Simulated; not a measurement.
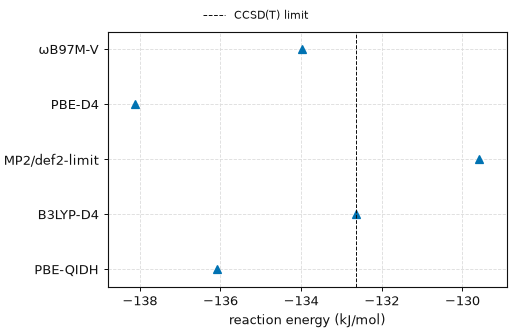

Electronic reaction energy of C₄H₁₁B (BC(C)(C)C) + AlNH₃SF ([NH2][Al]([F])[SH]) → AlBNH₄SF (B[NH][Al]([F])[SH]) + C₄H₁₀ (CC(C)C) (SMILES in brackets) at several levels (functionals in def2-TZVPP unless a basis is named), isolated molecules at PBE0-D4 triple-zeta geometries, minima by their frequencies, no zero-point or thermal terms. The line is frozen-core CCSD(T) at the basis limit (MP2 extrapolated from triple and quadruple zeta, plus CCSD(T) less MP2 in a smaller set). PBE-QIDH holds a correlation term that converges slowly with the basis, so part of the distance to the limit is basis error. No dispersion term is added to PBE-QIDH.

> Which level comes closest to the line (CCSD(T) limit), and which misses most?

Closest B3LYP-D4 (−132.6 kJ/mol), against −132.6 kJ/mol; farthest PBE-D4 (−138.1 kJ/mol).

> Give the values.

```tsv
level	kJ/mol	less CCSD(T) limit
ωB97M-V	−134.0	−1.3
PBE-D4	−138.1	−5.5
MP2/def2-limit	−129.6	3.1
B3LYP-D4	−132.6	0.0
PBE-QIDH	−136.1	−3.4
CCSD(T) limit	−132.6	0.0
```

Caveats: one conformer of each flexible molecule.
